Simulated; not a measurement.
**Geometry relaxation, with input and output: Ge₆₄H (charge +1) (part 1 of 3)**

Ge₆₄H (defect cell, 65 atoms in the cell, total charge +1), computed with DFT, PBEsol, PAW, plane waves.

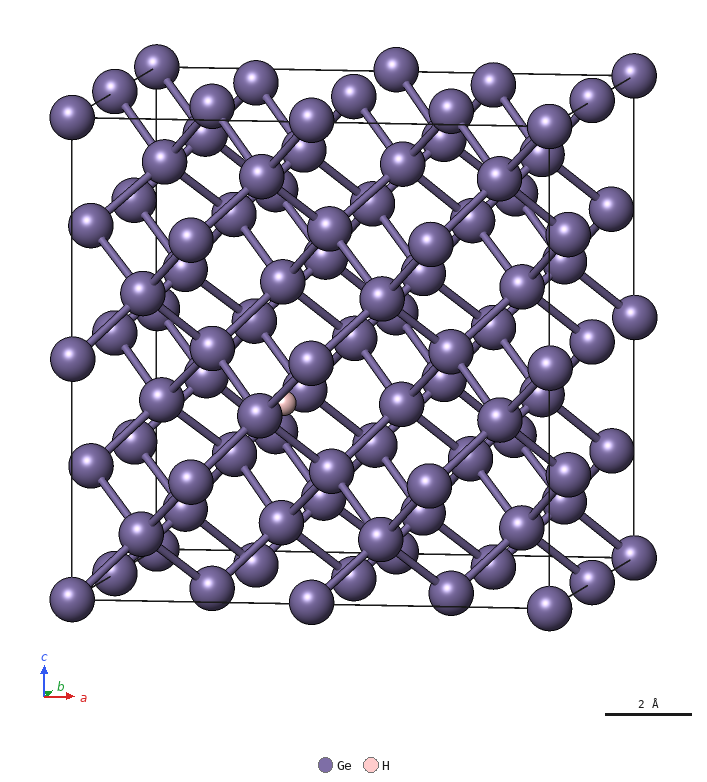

Figure 1. The input geometry (ball-and-stick view of the cell of the calculation, seen slightly off an axis).

## Input
```yaml
crystal:
  lattice:
    - [11.351184, 0.000000, 0.000000]
    - [0.000000, 11.351184, 0.000000]
    - [0.000000, 0.000000, 11.351184]
  atoms:
    - { symbol: Ge, position: [0.000804, 0.001167, 0.999930] }
    - { symbol: Ge, position: [0.001969, 0.001482, 0.498701] }
    - { symbol: Ge, position: [0.001746, 0.499791, 0.001602] }
    - { symbol: Ge, position: [0.001339, 0.501530, 0.500482] }
    - { symbol: Ge, position: [0.501656, 0.005057, 0.003153] }
    - { symbol: Ge, position: [0.501367, 0.001814, 0.499302] }
    - { symbol: Ge, position: [0.501918, 0.502028, 0.000205] }
    - { symbol: Ge, position: [0.504051, 0.500760, 0.498719], spin: 0.182 }
    - { symbol: Ge, position: [0.123962, 0.122882, 0.125189] }
    - { symbol: Ge, position: [0.127171, 0.123592, 0.624315] }
    - { symbol: Ge, position: [0.126761, 0.626131, 0.124443] }
    - { symbol: Ge, position: [0.127597, 0.620765, 0.622312] }
    - { symbol: Ge, position: [0.625712, 0.121986, 0.123577] }
    - { symbol: Ge, position: [0.628242, 0.124195, 0.622419] }
    - { symbol: Ge, position: [0.625212, 0.625842, 0.125701] }
    - { symbol: Ge, position: [0.625795, 0.624549, 0.622676] }
    - { symbol: Ge, position: [0.249402, 0.252456, 0.001426] }
    - { symbol: Ge, position: [0.250460, 0.248931, 0.499492], spin: 0.182 }
    - { symbol: Ge, position: [0.252217, 0.753994, 0.997549] }
    - { symbol: Ge, position: [0.249323, 0.751983, 0.503404] }
    - { symbol: Ge, position: [0.750366, 0.252117, 0.000629] }
    - { symbol: Ge, position: [0.750042, 0.251374, 0.501756] }
    - { symbol: Ge, position: [0.750121, 0.751649, 0.002665] }
    - { symbol: Ge, position: [0.750937, 0.748276, 0.499813] }
    - { symbol: Ge, position: [0.373324, 0.372433, 0.127472], spin: 0.182 }
    - { symbol: Ge, position: [0.375835, 0.374129, 0.626908], spin: 0.182 }
    - { symbol: Ge, position: [0.372308, 0.876666, 0.125539] }
    - { symbol: Ge, position: [0.376549, 0.875970, 0.625625] }
    - { symbol: Ge, position: [0.876184, 0.376124, 0.125504] }
    - { symbol: Ge, position: [0.876568, 0.377303, 0.625522] }
    - { symbol: Ge, position: [0.876740, 0.875129, 0.127315] }
    - { symbol: Ge, position: [0.876486, 0.879063, 0.624938] }
    - { symbol: Ge, position: [0.249666, 0.999892, 0.248303] }
    - { symbol: Ge, position: [0.249480, 0.001948, 0.749991] }
    - { symbol: Ge, position: [0.252282, 0.500446, 0.253581], spin: 0.182 }
    - { symbol: Ge, position: [0.250901, 0.502273, 0.750779] }
    - { symbol: Ge, position: [0.749471, 0.999277, 0.249768] }
    - { symbol: Ge, position: [0.752447, 0.999825, 0.750768] }
    - { symbol: Ge, position: [0.746939, 0.498926, 0.253665] }
    - { symbol: Ge, position: [0.750852, 0.501267, 0.747574] }
    - { symbol: Ge, position: [0.372051, 0.123426, 0.375345], spin: 0.182 }
    - { symbol: Ge, position: [0.375646, 0.126721, 0.871149] }
    - { symbol: Ge, position: [0.377478, 0.624235, 0.376524], spin: 0.182 }
    - { symbol: Ge, position: [0.375597, 0.624135, 0.874222] }
    - { symbol: Ge, position: [0.874804, 0.125610, 0.375615] }
    - { symbol: Ge, position: [0.873736, 0.126293, 0.875995] }
    - { symbol: Ge, position: [0.874825, 0.623592, 0.376028] }
    - { symbol: Ge, position: [0.874816, 0.623397, 0.874233] }
    - { symbol: Ge, position: [0.996270, 0.249341, 0.251235] }
    - { symbol: Ge, position: [0.996598, 0.245295, 0.750026] }
    - { symbol: Ge, position: [0.998261, 0.752980, 0.248095] }
    - { symbol: Ge, position: [0.997823, 0.749301, 0.749750] }
    - { symbol: Ge, position: [0.500054, 0.250968, 0.249181], spin: 0.182 }
    - { symbol: Ge, position: [0.496133, 0.249273, 0.752151] }
    - { symbol: Ge, position: [0.502013, 0.750997, 0.250985] }
    - { symbol: Ge, position: [0.497055, 0.750274, 0.751489] }
    - { symbol: Ge, position: [0.121762, 0.377140, 0.376968], spin: 0.182 }
    - { symbol: Ge, position: [0.128477, 0.372371, 0.871312] }
    - { symbol: Ge, position: [0.127046, 0.873521, 0.375254] }
    - { symbol: Ge, position: [0.125274, 0.871668, 0.876505] }
    - { symbol: Ge, position: [0.624735, 0.375065, 0.377376], spin: 0.182 }
    - { symbol: Ge, position: [0.626349, 0.377744, 0.875374] }
    - { symbol: Ge, position: [0.625658, 0.871440, 0.376969] }
    - { symbol: Ge, position: [0.624688, 0.874558, 0.874723] }
    - { symbol: H, position: [0.377783, 0.374326, 0.375271], spin: 0.182 }
  symmetry: { detect: false }
kpoints:
  mp_grid: { grid: [1, 1, 1], shift: [0.25, 0.25, 0.25] }
hamiltonian:
  xc: pbesol
total_charge: 1
magnetization:
  spin_polarized: true
scf:
  occupations: { method: fermi_dirac, width: 0.01 }
relax:
  f_tol: 0.03
  max_steps: 80
  escape_saddle: false
  adjacent_minimum: "off"
output:
  forces: true
  eigenvalues: true
  populations: true
  charged_corrections: { epsilon: 16 }
```

Launch command:
```bash
dft run in.yaml --threads 4 --pin off --max-ram 61750MiB --runs-dir r --events-out ev --progress --plain --backend cuda --devices 0, --max-vram 37GiB
```

## Log
```
Pseudopotentials: kind: paw
Functional definition: PBEsol
  exchange = pbesol_x
  correlation = pbesol_c
Crystal: 65 atoms, lattice volume = 1462.593 Å³
Basis set: ecut = 420 eV, 28425 PW (Γ), exchange–correlation on 160×160×160 points (8 copies of the dense FFT grid, shifted against one another)
Bands: 539, of which v1, the nominal top of the filled ones, is band 448 counted from 1 (447 counted from 0)
Symmetry: 1 space group operations
k-points: 1
Non-local potential: Ge, projectors of the file, l = 0: 2, l = 1: 2, l = 2: 3, l = 3: 1
Non-local potential: H, projectors of the file, l = 0: 2, l = 1: 1
PAW form: soft (Blöchl's): semilocal exchange-correlation on the pseudo side does not see the compensation charge
PAW frozen core: Ge, regenerated for the run's functional, and the local potential with it (the file was generated under x = pbe(κ = 0.804, μ = 0.2195149727645171), c = pbe(β = 0.06672455060314922))
PAW one-centre angular grid: Ge, 590 points (default); XC on 64 Gauss nodes
PAW one-centre angular grid: H, 110 points (default); XC on 64 Gauss nodes
Starting moments: Σ|m| = 2.002 μB on 11 of 65 sites
Initial wavefunctions: pseudopotential atomic-orbital guess
Functional: x = pbesol(κ = 0.804, μ = 0.12345679012345678), c = pbesol(β = 0.046)
iter 1 solved again at ethr=1.77e-3 eV; its pass at ethr=3.10e-3 eV (dr2=1.58e1 eV) is discarded
SCF iter   1: F=—  HF=-272247.918146 eV  |F-HF|=—  |Δ(HF+E_count)|=         —  Δρ=1.93e-2 (↑1.80e-2 ↓1.93e-2)  dr2=1.58e1  dr2_m=6.55e-1  M=0.023 μB ∫|m|=0.215 μB  β_m=0.30  ethr=1.77e-3  ⟨swp⟩=2.0  Hψ=5074  notcnv=0
preconditioner: auto → Resta (q_TF=auto, 2.514 Å⁻¹)  ε∞=2.7  [insulator: Δε(μ)=0.082 eV  Ē_g=22.360 eV  σ=0.010 eV  W_gap=0.97  n_scr=388 (ndim 8)  ℏωp=29.1 eV  f_vac=0.000  D(μ)=4.33/eV (n_scr^D=6)  ε∞_Penn≈2.7]
spin=Collinear: Resta preconditioning applied to the charge; magnetization (m = ρ↑ − ρ↓) channel mixes plain (no charge-response kernel on spin).
SCF iter   2: F=—  HF=-272246.518829 eV  |F-HF|=—  |Δ(HF+E_count)|=    1.40e0  Δρ=1.41e-2 (↑1.33e-2 ↓1.41e-2)  dr2=8.36e0  dr2_m=3.21e-1  M=0.269 μB ∫|m|=0.362 μB  β_m=0.30  ethr=1.77e-3  ⟨swp⟩=2.0  Hψ=1217  notcnv=0
SCF iter   3: F=—  HF=-272244.958844 eV  |F-HF|=—  |Δ(HF+E_count)|=    1.56e0  Δρ=6.31e-3 (↑4.70e-3 ↓6.31e-3)  dr2=1.29e0  dr2_m=1.91e-1  M=1.043 μB ∫|m|=1.047 μB  β_m=0.30  ethr=9.33e-4  ⟨swp⟩=2.0  Hψ=1253  notcnv=0  defer=170
SCF iter   4: F=—  HF=-272244.904417 eV  |F-HF|=—  |Δ(HF+E_count)|=   5.44e-2  Δρ=3.76e-3 (↑2.73e-3 ↓3.76e-3)  dr2=8.67e-1  dr2_m=8.96e-2  M=0.054 μB ∫|m|=0.175 μB  β_m=0.30  ethr=1.44e-4  ⟨swp⟩=2.5  Hψ=1157  notcnv=0  defer=170
SCF iter   5: F=—  HF=-272244.827480 eV  |F-HF|=—  |Δ(HF+E_count)|=   7.69e-2  Δρ=3.06e-3 (↑1.94e-3 ↓3.06e-3)  dr2=2.89e-1  dr2_m=5.60e-2  M=0.839 μB ∫|m|=0.850 μB  β_m=0.30  ethr=9.68e-5  ⟨swp⟩=2.0  Hψ=1222  notcnv=0  defer=170
SCF iter   6: F=—  HF=-272244.886484 eV  |F-HF|=—  |Δ(HF+E_count)|=   5.90e-2  Δρ=2.60e-3 (↑1.51e-3 ↓2.60e-3)  dr2=3.48e-1  dr2_m=2.95e-2  M=0.050 μB ∫|m|=0.207 μB  β_m=0.30  ethr=3.22e-5  ⟨swp⟩=2.5  Hψ=1176  notcnv=0  defer=170
SCF iter   7: F=—  HF=-272244.865872 eV  |F-HF|=—  |Δ(HF+E_count)|=   2.06e-2  Δρ=1.07e-3 (↑9.21e-4 ↓1.07e-3)  dr2=3.14e-2  dr2_m=1.04e-2  M=0.216 μB ∫|m|=0.338 μB  β_m=0.30  ethr=3.22e-5  ⟨swp⟩=2.0  Hψ=1222  notcnv=0  defer=170
Mixer restart at iter 7: flushing history
spin-set hold released at iteration 7 (site moments contracting): the magnetisation degrees of freedom join the quasi-Newton model from the next iteration; the mixer history was flushed
SCF iter   8: F=—  HF=-272244.869920 eV  |F-HF|=—  |Δ(HF+E_count)|=   4.05e-3  Δρ=1.56e-3 (↑6.39e-4 ↓1.56e-3)  dr2=9.87e-2  dr2_m=1.19e-2  M=0.624 μB ∫|m|=0.671 μB  β_m=0.26  ethr=3.51e-6  ⟨swp⟩=2.0  Hψ=1056  notcnv=0  defer=170
SCF iter   9: F=—  HF=-272244.869253 eV  |F-HF|=—  |Δ(HF+E_count)|=   6.67e-4  Δρ=6.14e-4 (↑5.81e-4 ↓6.14e-4)  dr2=9.98e-3  dr2_m=3.92e-3  M=0.293 μB ∫|m|=0.405 μB  β_m=0.10  ethr=3.51e-6  ⟨swp⟩=2.0  Hψ=1056  notcnv=0  defer=170
SCF iter  10: F=—  HF=-272244.866354 eV  |F-HF|=—  |Δ(HF+E_count)|=   2.90e-3  Δρ=4.44e-4 (↑4.44e-4 ↓4.28e-4)  dr2=4.53e-4  dr2_m=2.45e-3  M=0.373 μB ∫|m|=0.472 μB  β_m=0.43  ethr=1.11e-6  ⟨swp⟩=2.0  Hψ=995  notcnv=0  defer=170
SCF iter  11: F=—  HF=-272244.868172 eV  |F-HF|=—  |Δ(HF+E_count)|=   1.82e-3  Δρ=4.57e-4 (↑1.09e-4 ↓4.57e-4)  dr2=6.08e-3  dr2_m=9.66e-4  M=0.487 μB ∫|m|=0.596 μB  β_m=0.46  ethr=5.06e-8  ⟨swp⟩=3.0  Hψ=1386  notcnv=0  defer=170
SCF iter  12: F=—  HF=-272244.868852 eV  |F-HF|=—  |Δ(HF+E_count)|=   6.80e-4  Δρ=2.34e-4 (↑7.24e-5 ↓2.34e-4)  dr2=1.63e-3  dr2_m=2.90e-4  M=0.497 μB ∫|m|=0.630 μB  β_m=0.58  ethr=5.06e-8  ⟨swp⟩=3.0  Hψ=1239  notcnv=0  defer=170
SCF iter  13: F=—  HF=-272244.869125 eV  |F-HF|=—  |Δ(HF+E_count)|=   2.73e-4  Δρ=2.07e-4 (↑4.61e-5 ↓2.07e-4)  dr2=1.42e-3  dr2_m=1.87e-4  M=0.534 μB ∫|m|=0.666 μB  β_m=0.61  ethr=5.06e-8  ⟨swp⟩=2.5  Hψ=1399  notcnv=0  defer=170
SCF iter  14: F=—  HF=-272244.869257 eV  |F-HF|=—  |Δ(HF+E_count)|=   1.32e-4  Δρ=9.40e-5 (↑2.44e-5 ↓9.40e-5)  dr2=4.11e-4  dr2_m=3.30e-5  M=0.567 μB ∫|m|=0.699 μB  β_m=0.74  ethr=5.06e-8  ⟨swp⟩=3.0  Hψ=1234  notcnv=0  defer=170
SCF iter  15: F=—  HF=-272244.869260 eV  |F-HF|=—  |Δ(HF+E_count)|=   2.92e-6  Δρ=1.26e-5 (↑1.10e-5 ↓1.26e-5)  dr2=1.39e-5  dr2_m=1.23e-6  M=0.573 μB ∫|m|=0.699 μB  β_m=0.78  ethr=2.51e-9  ⟨swp⟩=9.0  Hψ=5473  notcnv=0
SCF iter  16: F=—  HF=-272244.869269 eV  |F-HF|=—  |Δ(HF+E_count)|=   8.46e-6  Δρ=1.99e-5 (↑3.89e-6 ↓1.99e-5)  dr2=2.03e-5  dr2_m=1.28e-6  M=0.571 μB ∫|m|=0.689 μB  β_m=0.74  ethr=1.55e-9  ⟨swp⟩=5.5  Hψ=3146  notcnv=0
SCF iter  17: F=—  HF=-272244.869269 eV  |F-HF|=—  |Δ(HF+E_count)|=   9.85e-8  Δρ=8.07e-6 (↑3.66e-6 ↓8.07e-6)  dr2=3.14e-6  dr2_m=3.08e-7  M=0.576 μB ∫|m|=0.690 μB  β_m=0.85  ethr=1.55e-9  ⟨swp⟩=3.0  Hψ=2322  notcnv=0
SCF iter  18: F=—  HF=-272244.869269 eV  |F-HF|=—  |Δ(HF+E_count)|=   5.80e-7  Δρ=7.11e-6 (↑4.29e-6 ↓7.11e-6)  dr2=1.86e-6  dr2_m=3.30e-7  M=0.582 μB ∫|m|=0.692 μB  β_m=0.89  ethr=3.50e-10  ⟨swp⟩=3.0  Hψ=2263  notcnv=0
SCF iter  19: F=-272244.869270 eV  HF=-272244.869270 eV  |F-HF|=1.43e-7  |Δ(HF+E_count)|=   5.64e-7  Δρ=3.72e-6 (↑2.82e-6 ↓3.72e-6)  dr2=3.90e-7  dr2_m=1.20e-7  M=0.586 μB ∫|m|=0.693 μB  ethr=2.08e-10  ⟨swp⟩=2.5  Hψ=2047  notcnv=0
relax step   1: F+E_penalty+E_count = -272244.86926985 eV  Δ(F+E_penalty+E_count) = +0.000e0 eV  max|allowed force component| = 8.319e-1 eV/Å  Δτ_max = 0.0000 Å  (19 SCF iters, dr2 threshold 2.25e-5 eV, accepted)
Initial density: handed on by an earlier stage of this run
Starting moments: Σ|m| = 2.002 μB on 11 of 65 sites; this step starts from the density that it was given
Initial wavefunctions: those handed on with the density
preconditioner: auto → Resta (q_TF=auto, 2.514 Å⁻¹)  ε∞=2.7  [insulator: Δε(μ)=0.057 eV  Ē_g=22.351 eV  σ=0.010 eV  W_gap=0.89  n_scr=388 (ndim 8)  ℏωp=29.1 eV  f_vac=0.062  D(μ)=16.96/eV (n_scr^D=80)  ε∞_Penn≈2.7]
spin=Collinear: Resta preconditioning applied to the charge; magnetization (m = ρ↑ − ρ↓) channel mixes plain (no charge-response kernel on spin).
preconditioner: auto → Kerker (q_TF=auto, 2.514 Å⁻¹)  [metal: Δε(μ)=0.014 eV  Ē_g=22.352 eV  σ=0.010 eV  W_gap=0.33  n_scr=388 (ndim 8)  ℏωp=29.1 eV  f_vac=0.062  D(μ)=53.91/eV (n_scr^D=436)]
spin=Collinear: Kerker preconditioning applied to the charge; magnetization (m = ρ↑ − ρ↓) channel mixes plain (no charge-response kernel on spin).
preconditioner: auto → Resta (q_TF=auto, 2.514 Å⁻¹)  ε∞=2.7  [insulator: Δε(μ)=0.033 eV  Ē_g=22.350 eV  σ=0.010 eV  W_gap=0.68  n_scr=388 (ndim 8)  ℏωp=29.1 eV  f_vac=0.062  D(μ)=35.76/eV (n_scr^D=250)  ε∞_Penn≈2.7]
spin=Collinear: Resta preconditioning applied to the charge; magnetization (m = ρ↑ − ρ↓) channel mixes plain (no charge-response kernel on spin).
relax step   2: F+E_penalty+E_count = -272245.36826700 eV  Δ(F+E_penalty+E_count) = -4.990e-1 eV  max|allowed force component| = 2.589e-1 eV/Å  Δτ_max = 0.0851 Å  (13 SCF iters, dr2 threshold 4.33e-5 eV, accepted)
preconditioner: auto → Resta (q_TF=auto, 2.514 Å⁻¹)  ε∞=2.7  [insulator: Δε(μ)=0.094 eV  Ē_g=22.354 eV  σ=0.010 eV  W_gap=0.98  n_scr=388 (ndim 8)  ℏωp=29.1 eV  f_vac=0.062  D(μ)=3.52/eV (n_scr^D=6)  ε∞_Penn≈2.7]
spin=Collinear: Resta preconditioning applied to the charge; magnetization (m = ρ↑ − ρ↓) channel mixes plain (no charge-response kernel on spin).
the starting moments were not kept: the SCF closed with an absolute magnetisation of 7.1e-4 μB, where they sum to 2.002 μB in size (11 sites). That is at most 0.1 of that sum. Measured as dr2_m measures the in/out step, that magnetisation stands 1.4e-8 eV from none, at or under the dr2_threshold of 4.2e-6 eV: it is no larger than a step whose dr2_m would equal this threshold.
relax step   3: F+E_penalty+E_count = -272245.43827598 eV  Δ(F+E_penalty+E_count) = -7.001e-2 eV  max|allowed force component| = 2.259e-1 eV/Å  Δτ_max = 0.1002 Å  (9 SCF iters, dr2 threshold 4.19e-6 eV, accepted)
preconditioner: auto → Resta (q_TF=auto, 2.514 Å⁻¹)  ε∞=2.7  [insulator: Δε(μ)=0.137 eV  Ē_g=22.353 eV  σ=0.010 eV  W_gap=1.00  n_scr=388 (ndim 8)  ℏωp=29.1 eV  f_vac=0.061  D(μ)=0.42/eV (n_scr^D=0)  ε∞_Penn≈2.7]
spin=Collinear: Resta preconditioning applied to the charge; magnetization (m = ρ↑ − ρ↓) channel mixes plain (no charge-response kernel on spin).
the starting moments were not kept: the SCF closed with an absolute magnetisation of 2.0e-4 μB, where they sum to 2.002 μB in size (11 sites). That is at most 0.1 of that sum. Measured as dr2_m measures the in/out step, that magnetisation stands 8.2e-10 eV from none, at or under the dr2_threshold of 4.9e-6 eV: it is no larger than a step whose dr2_m would equal this threshold.
```

Timing: the PBEsol relaxation behind this (65 atoms in its input) took 33 s on one NVIDIA H100 GPU, with 4 threads of AMD EPYC 7R13. The host was shared, and the program was a development build.
